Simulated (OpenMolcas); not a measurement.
Ni²⁺ complex: multiconfigurational calculation

System: Ni²⁺ with 6 ligands (F; octahedron, 2 Å), embedded in KMgF3 by model potentials and point charges, whose field is part of the energies.
Method: state-averaged SS-CASPT2, IPEA shift 0.25, imaginary shift 0.1 hartree, closed shells 3s 3p of the metal and the valence shells of the ligands correlated, active space 8 electrons in the shell 3d, basis ANO-RCC-VTZP on the metal and ANO-RCC-VDZP on the ligands, DKH2 scalar Hamiltonian, spin-orbit coupling by RASSI with atomic mean-field integrals (OpenMolcas).

### Input
```
&GATEWAY
Basis set
Ni.ANO-RCC-VTZP.
Ni1 0.0 0.0 0.0 Angstrom
End of basis
Basis set
F.ANO-RCC-VDZP.
L1 2.000000 0.000000 0.000000 Angstrom
L2 0.000000 2.000000 0.000000 Angstrom
L3 0.000000 0.000000 2.000000 Angstrom
End of basis
Basis set
Mg.EMB-AIMP.Lopez-Moraza.7s4p.1s1p.ECP.KMgF3.
PseudoCharge
* 3 symmetry-unique lattice sites within 7.6 angstrom
End of basis
Basis set
K.EMB-AIMP.Lopez-Moraza.0s.0s.ECP.KMgF3.
PseudoCharge
* 16 symmetry-unique lattice sites within 7.6 angstrom
End of basis
Basis set
Mg.EMB-AIMP.Lopez-Moraza.0s.0s.ECP.KMgF3.
PseudoCharge
* 10 symmetry-unique lattice sites within 7.6 angstrom
End of basis
Basis set
F.EMB-AIMP.Lopez-Moraza.0s.0s.ECP.KMgF3.
PseudoCharge
* 39 symmetry-unique lattice sites within 7.6 angstrom
End of basis
Symmetry
XYZ
AngMom=0.0 0.0 0.0
AMFI
RICD
XField
1521 Angstrom 0
* Evjen-weighted lattice charges
&SEWARD
&RASSCF
FileOrb=start.orb
Symmetry=1
Spin=3
nActEl=8 0 0
Inactive=18 21
Ras2=5 0
CIRoot=10 10 1
SDav=10
CIMx=300
Iter=150 100
PrWF=0.3
OrbListing=Nothing
MaxOrb=0
LevShft=1.0
>>> COPY $Project.JobIph JOB001
&RASSCF
FileOrb=start.orb
Symmetry=1
Spin=1
nActEl=8 0 0
Inactive=18 21
Ras2=5 0
CIRoot=15 15 1
SDav=15
CIMx=300
Iter=150 100
PrWF=0.3
OrbListing=Nothing
MaxOrb=0
LevShft=1.0
>>> COPY $Project.JobIph JOB002
&RASSI
NrOfJobIphs=2 10 15
1 2 3 4 5 6 7 8 9 10
1 2 3 4 5 6 7 8 9 10 11 12 13 14 15
IphNames
JOB001
JOB002
EJob
SpinOrbit
DIPRint=1.0
SOCoupling=1000.0
Subsets=2
Property=9
'ANGMOM' 1 'ANGMOM' 2 'ANGMOM' 3 'MLTPL  1' 1 'MLTPL  1' 2 'MLTPL  1' 3
'AMFI' 1 'AMFI' 2 'AMFI' 3
SOProperty=3
'ANGMOM' 1 'ANGMOM' 2 'ANGMOM' 3
>>> COPY JOB001 $Project.JobIph
&CASPT2
Multistate=10 1 2 3 4 5 6 7 8 9 10
NoMult
Frozen=5 6
IPEA=0.25
Imaginary=0.1
MaxIter=60
WThr=0.0 0.3 0.05
PrWF=0.5
NoMix
>>> COPY JOB002 $Project.JobIph
&CASPT2
Multistate=15 1 2 3 4 5 6 7 8 9 10 11 12 13 14 15
NoMult
Frozen=5 6
IPEA=0.25
Imaginary=0.1
MaxIter=60
WThr=0.0 0.3 0.05
PrWF=0.5
NoMix
```

The file start.orb holds starting orbitals from an earlier step. A driver script formed the levels outside the program, from RASSI's spin-orbit matrix and the CASPT2 energies (for multi-state variants, the effective Hamiltonian), averaged over the components of each term or state. The log and the time are those of the CASPT2 step.

Hardware: 1 thread of AMD EPYC (Zen 3), 16 GiB of memory available, shared host.

Launched with:
```bash
OMP_NUM_THREADS=1 MOLCAS_MEM=2457 MOLCAS_PROJECT=a pymolcas a.inp > a.log  # once for each step of the input, in one work folder
```

### Log (extracts)
```
--- CASPT2 ---
Orbital specifications:
      -----------------------

      Symmetry species                           1   2
                                                ag  au
      Frozen orbitals                            5   6
      Inactive orbitals                         13  15
      Active orbitals                            5   0
      Secondary orbitals                        61  62
      Deleted orbitals                           0   0
      Number of basis functions                 84  83
Type of calculation                        SS-CASPT2
      Fock operator                              state-specific
      IPEA shift                                 0.25
      Real shift                                 0.00
      Imaginary shift                            0.10
      The input orbitals will be transformed to quasi-canonical
Reference energy:       -2118.4646475883
      E2 (Non-variational):      -1.8980947483
      Shift correction:          -0.0008745641
      E2 (Variational):          -1.8989693123
      Total energy:           -2120.3636169007
      Residual norm:              0.0000002064
      Reference weight:           0.73681
      Contributions to the CASPT2 correlation energy
      Active & Virtual Only:         -0.2697433187
      One Inactive Excited:          -0.3293834984
      Two Inactive Excited:          -1.2989679311
Reference energy:       -2118.4329400309
      E2 (Non-variational):      -1.8892098459
      Shift correction:          -0.0008633073
      E2 (Variational):          -1.8900731531
      Total energy:           -2120.3230131840
      Residual norm:              0.0000007601
      Reference weight:           0.73843
      Contributions to the CASPT2 correlation energy
      Active & Virtual Only:         -0.2666067426
      One Inactive Excited:          -0.3279871539
      Two Inactive Excited:          -1.2946159494
::    CASPT2 Root  1     Total energy:  -2120.36361690
::    CASPT2 Root  2     Total energy:  -2120.32301318
::    CASPT2 Root  3     Total energy:  -2120.32302699
::    CASPT2 Root  4     Total energy:  -2120.32313741
::    CASPT2 Root  5     Total energy:  -2120.29963590
::    CASPT2 Root  6     Total energy:  -2120.29949284
::    CASPT2 Root  7     Total energy:  -2120.29955461
::    CASPT2 Root  8     Total energy:  -2120.24707157
::    CASPT2 Root  9     Total energy:  -2120.24705565
::    CASPT2 Root 10     Total energy:  -2120.24728761
--- CASPT2 ---
Orbital specifications:
      -----------------------

      Symmetry species                           1   2
                                                ag  au
      Frozen orbitals                            5   6
      Inactive orbitals                         13  15
      Active orbitals                            5   0
      Secondary orbitals                        61  62
      Deleted orbitals                           0   0
      Number of basis functions                 84  83
Type of calculation                        SS-CASPT2
      Fock operator                              state-specific
      IPEA shift                                 0.25
      Real shift                                 0.00
      Imaginary shift                            0.10
      The input orbitals will be transformed to quasi-canonical
Reference energy:       -2118.3784821725
      E2 (Non-variational):      -1.9187077272
      Shift correction:          -0.0009013504
      E2 (Variational):          -1.9196090776
      Total energy:           -2120.2980912501
      Residual norm:              0.0000003638
      Reference weight:           0.73369
      Contributions to the CASPT2 correlation energy
      Active & Virtual Only:         -0.2768381335
      One Inactive Excited:          -0.3362494041
      Two Inactive Excited:          -1.3056201896
Reference energy:       -2118.3784821723
      E2 (Non-variational):      -1.9186740571
      Shift correction:          -0.0009014527
      E2 (Variational):          -1.9195755099
      Total energy:           -2120.2980576821
      Residual norm:              0.0000003660
      Reference weight:           0.73369
      Contributions to the CASPT2 correlation energy
      Active & Virtual Only:         -0.2768174634
      One Inactive Excited:          -0.3362365353
      Two Inactive Excited:          -1.3056200585
::    CASPT2 Root  1     Total energy:  -2120.29809125
::    CASPT2 Root  2     Total energy:  -2120.29805768
::    CASPT2 Root  3     Total energy:  -2120.26285185
::    CASPT2 Root  4     Total energy:  -2120.26286147
::    CASPT2 Root  5     Total energy:  -2120.26165005
::    CASPT2 Root  6     Total energy:  -2120.25096551
::    CASPT2 Root  7     Total energy:  -2120.22864841
::    CASPT2 Root  8     Total energy:  -2120.22880805
::    CASPT2 Root  9     Total energy:  -2120.22879815
::    CASPT2 Root 10     Total energy:  -2120.20096659
::    CASPT2 Root 11     Total energy:  -2120.20108705
::    CASPT2 Root 12     Total energy:  -2120.19988250
::    CASPT2 Root 13     Total energy:  -2120.19990795
::    CASPT2 Root 14     Total energy:  -2120.19990946
::    CASPT2 Root 15     Total energy:  -2120.08795139
```

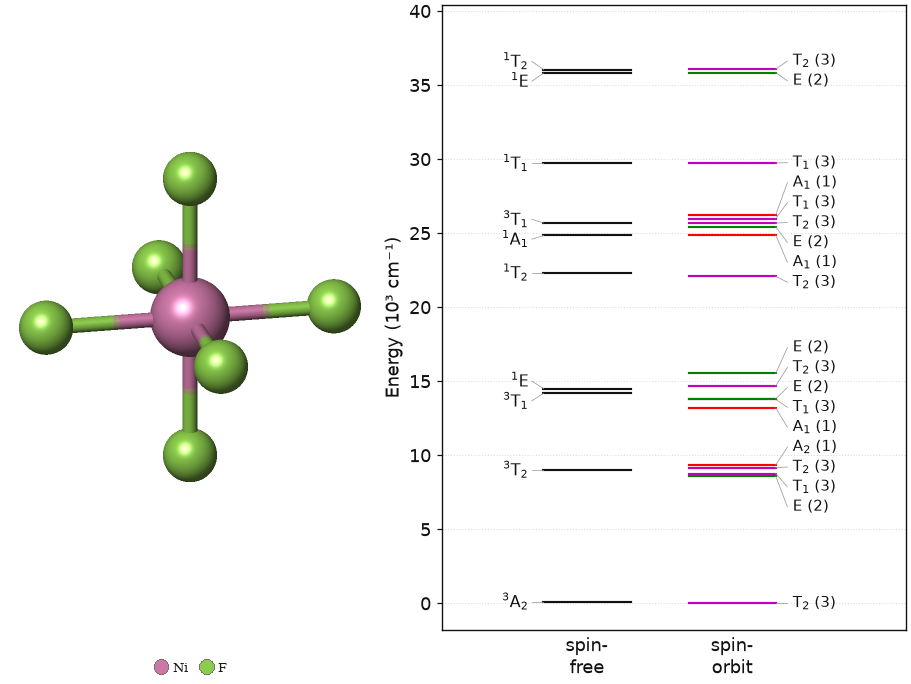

Figure 1. Ni²⁺ (3d⁸) as a dopant in KMgF₃, a cluster with its 6 nearest F⁻ at 2.000 Å (octahedron) embedded in model potentials and point charges; the geometry was set, not optimised, and its levels. Labels give the representation in O, Td, D4 or D3 as the site allows (double group for half-integer spin) where it could be assigned and, in brackets, the degeneracy; spin-free states, where drawn, share the zero of the spin-orbit levels. The ground level is T₂, 3-fold degenerate, 100 % from states of spin multiplicity 3. The next level lies at 8,580 cm⁻¹ (E). The lowest spin-free state is ³A₂, from the free-ion F term; of the same spin there follow at 8,900 cm⁻¹ (³T₂), 14,100 cm⁻¹ (³T₁) and 25,600 cm⁻¹ (³T₁) above it.

### Key numbers

```
                                 quantity                                                     value
                                  outcome  converged; degenerate states are split by up to 266 cm⁻¹
      energy of the lowest spin-free term                                       −2120.36362 hartree
    energy of the lowest spin-orbit level                                       −2120.36413 hartree
                CASPT2 correlation energy                                           −1.8990 hartree
largest spread among components of a term                                                265.9 cm⁻¹
                  lowest reference weight                                                     0.726
                                wall time                                                   2.1 min
                              peak memory                                                   0.2 GiB
```

### Notes

The components of ¹T2, which symmetry makes degenerate, are split by 266 cm⁻¹ in CASPT2, and those of 1 more by over 50 cm⁻¹. This is an artefact; the levels of such states rest on averages and are uncertain by about as much. Limits: with a single d shell and no ligand orbitals active, the ligand field and the g values of a late 3d ion can be well off; the geometry is set by hand, with no relaxation.
